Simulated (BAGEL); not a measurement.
# C2H5Se (SMILES C[CH][SeH]) at UHF/STO-3G (density fitting with qzvpp-jkfit)

What is the energy change on altering one bond length of C2H5Se at UHF/STO-3G (density fitting with qzvpp-jkfit)? 

The calculation is run with BAGEL 1.2.2.

2 further runs of the same task are left out: 2 set aside as unsound or not needed.

**1. The system as given**

C2H5Se: 8 atoms, total charge 0, spin state doublet. As SMILES, `C[CH][SeH]`. Geometry: a GFN2-xTB relaxation, a rough one for these elements and not checked as a minimum. This is one conformer, not always the lowest.

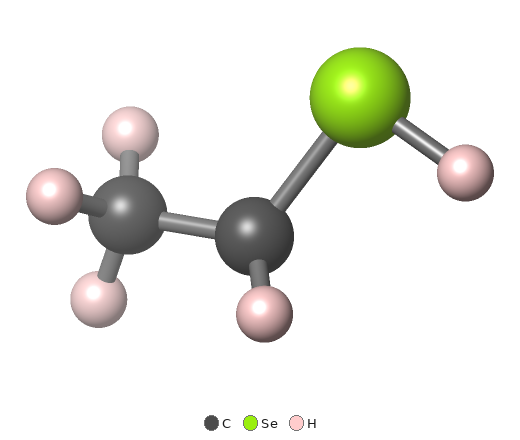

Viewed from a chosen angle; carbon dark grey, selenium green, hydrogen pink.

**2. The energy at UHF/STO-3G (density fitting with qzvpp-jkfit)**

The input, job.json:

```json
{ "bagel" : [

{
  "title" : "molecule",
  "basis" : "sto-3g",
  "df_basis" : "qzvpp-jkfit",
  "angstrom" : true,
  "geometry" : [
    { "atom" : "C", "xyz" : [      -0.458280,       0.874660,      -0.432710 ] },
    { "atom" : "C", "xyz" : [      -0.031320,      -0.490130,      -0.032300 ] },
    { "atom" : "Se", "xyz" : [       1.537480,      -0.698440,       0.956940 ] },
    { "atom" : "H", "xyz" : [      -1.046500,       0.819820,      -1.349540 ] },
    { "atom" : "H", "xyz" : [       0.406060,       1.514570,      -0.608290 ] },
    { "atom" : "H", "xyz" : [      -1.087900,       1.353790,       0.325170 ] },
    { "atom" : "H", "xyz" : [      -0.799580,      -1.224450,       0.162520 ] },
    { "atom" : "H", "xyz" : [       1.480050,      -2.149810,       0.978220 ] }
  ]
},

{ "title" : "uhf", "nopen" : 1 },

{ "title" : "print", "file" : "orbitals.molden", "orbitals" : true }

]}
```

Launch:

```sh
BAGEL_NUM_THREADS=1 BAGEL job.json > job.out
```

Standard output:

```text
* using 1 threads per process

  ===============================================================
  ===============================================================

  *** Geometry ***

  { "atom" : "C", "xyz" : [     -0.866024,      1.652868,     -0.817703 ] },
  { "atom" : "C", "xyz" : [     -0.059186,     -0.926211,     -0.061038 ] },
  { "atom" : "Se", "xyz" : [      2.905416,     -1.319860,      1.808355 ] },
  { "atom" : "H", "xyz" : [     -1.977598,      1.549235,     -2.550261 ] },
  { "atom" : "H", "xyz" : [      0.767342,      2.862122,     -1.149502 ] },
  { "atom" : "H", "xyz" : [     -2.055833,      2.558292,      0.614482 ] },
  { "atom" : "H", "xyz" : [     -1.510987,     -2.313875,      0.307118 ] },
  { "atom" : "H", "xyz" : [      2.796889,     -4.062552,      1.848568 ] },

  Number of auxiliary basis functions:      506

  Since a DF basis is specified, we compute 2- and 3-index integrals:
    o Being stored without compression. Storage requirement is 0.004 GB

  Number of basis functions:       33
  Number of electrons      :       51

    * METHOD: MOLECULE                             0.16

  *** Open-shell HF ***

  === Nuclear Repulsion ===
   165.3692285022

      * DIIS with orbital gradients will be used.

  === UHF iteration (sto-3g) ===
      0      -2451.18249934          0.01428234           0.05
      1      -2451.21625956          0.00400432           0.05
      2      -2451.22072152          0.00174176           0.05
      3      -2451.22217358          0.00054951           0.04
      4      -2451.22247310          0.00017882           0.05
      5      -2451.22256029          0.00003451           0.04
      6      -2451.22257427          0.00001537           0.05
      7      -2451.22257849          0.00000553           0.05
      8      -2451.22257915          0.00000174           0.05
      9      -2451.22257921          0.00000064           0.04
     10      -2451.22257922          0.00000032           0.05
     11      -2451.22257922          0.00000009           0.04
     12      -2451.22257922          0.00000003           0.04
     13      -2451.22257922          0.00000001           0.04
     14      -2451.22257922          0.00000001           0.05
    * SCF iteration converged.

    * S^2 (UHF) is 0.7654

    * Permanent dipole moment:
           (    0.402242,     0.278386,     0.138500) a.u.

    * METHOD: UHF                                  0.77

    * METHOD: PRINT                                0.00

  ===============================================================
```

Wall time 1.1 s (1 thread of Arm Neoverse V2, shared host).

**3. The distorted shape**

The input, input.json:

```json
{ "bagel": [

{
  "title": "molecule",
  "basis": "sto-3g",
  "df_basis": "qzvpp-jkfit",
  "angstrom": "true",
  "geometry": [
    { "atom": "C", "xyz": [   -0.449664,    1.092405,   -0.435903 ] },
    { "atom": "C", "xyz": [   -0.022704,   -0.272385,   -0.035493 ] },
    { "atom": "Se", "xyz": [    1.546096,   -0.480695,    0.953747 ] },
    { "atom": "H", "xyz": [   -1.037884,    1.037565,   -1.352733 ] },
    { "atom": "H", "xyz": [    0.414676,    1.732315,   -0.611483 ] },
    { "atom": "H", "xyz": [   -1.079284,    1.571535,    0.321977 ] },
    { "atom": "H", "xyz": [   -0.790964,   -1.006705,    0.159327 ] },
    { "atom": "H", "xyz": [    1.480050,   -2.149810,    0.978220 ] }
  ]
},
{ "title": "uhf", "nopen": 1 },
{ "title": "print", "file": "orbitals.molden", "orbitals": "true" }

]}
```

Launch:

```sh
BAGEL_NUM_THREADS=1 BAGEL input.json > input.out
```

Standard output:

```text
* using 1 threads per process

  ===============================================================
  ===============================================================

  *** Geometry ***

  { "atom" : "C", "xyz" : [     -0.849742,      2.064346,     -0.823737 ] },
  { "atom" : "C", "xyz" : [     -0.042904,     -0.514733,     -0.067072 ] },
  { "atom" : "Se", "xyz" : [      2.921698,     -0.908382,      1.802321 ] },
  { "atom" : "H", "xyz" : [     -1.961317,      1.960714,     -2.556295 ] },
  { "atom" : "H", "xyz" : [      0.783624,      3.273601,     -1.155535 ] },
  { "atom" : "H", "xyz" : [     -2.039551,      2.969771,      0.608448 ] },
  { "atom" : "H", "xyz" : [     -1.494705,     -1.902397,      0.301084 ] },
  { "atom" : "H", "xyz" : [      2.796889,     -4.062552,      1.848568 ] },

  Number of auxiliary basis functions:      506

  Since a DF basis is specified, we compute 2- and 3-index integrals:
    o Being stored without compression. Storage requirement is 0.004 GB

  Number of basis functions:       33
  Number of electrons      :       51

    * METHOD: MOLECULE                             0.16

  *** Open-shell HF ***

  === Nuclear Repulsion ===
   163.6258056058

      * DIIS with orbital gradients will be used.

  === UHF iteration (sto-3g) ===
      0      -2451.15666525          0.01498250           0.05
      1      -2451.19319367          0.00414237           0.04
      2      -2451.19813846          0.00182797           0.04
      3      -2451.19966645          0.00065828           0.04
      4      -2451.20006764          0.00019147           0.04
      5      -2451.20016317          0.00003776           0.05
      6      -2451.20017808          0.00001755           0.04
      7      -2451.20018354          0.00000669           0.05
      8      -2451.20018462          0.00000207           0.04
      9      -2451.20018480          0.00000099           0.05
     10      -2451.20018487          0.00000072           0.05
     11      -2451.20018493          0.00000043           0.04
     12      -2451.20018496          0.00000026           0.04
     13      -2451.20018498          0.00000010           0.04
     14      -2451.20018498          0.00000004           0.05
     15      -2451.20018498          0.00000002           0.04
     16      -2451.20018498          0.00000001           0.04
    * SCF iteration converged.

    * S^2 (UHF) is 0.7659

    * Permanent dipole moment:
           (    0.395570,     0.262191,     0.136289) a.u.

    * METHOD: UHF                                  0.85

    * METHOD: PRINT                                0.00

  ===============================================================
```

Run time: 1.2 s. Hardware: 1 thread of Arm Neoverse V2, shared host.

**4. Results**

Level: UHF/STO-3G (density fitting with qzvpp-jkfit).

| quantity | value |
| --- | --- |
| first shape: total energy | -2451.22258 Eh |
| first shape: dipole moment | 1.29 D |
| first shape: ⟨S²⟩ | 0.765 |
| distorted shape: total energy | -2451.20018 Eh |
| distorted shape: dipole moment | 1.26 D |
| distorted shape: ⟨S²⟩ | 0.766 |
| energy change with the Se3–H8 bond stretched from 1.453 to 1.671 Å | 0.609 eV |

**Reading.** With the Se3–H8 bond stretched from 1.453 to 1.671 Å the energy rises by 0.61 eV (58.8 kJ/mol). The first shape isn't relaxed at this level, so the change isn't measured from a minimum. The minimal basis adds a large error of its own.
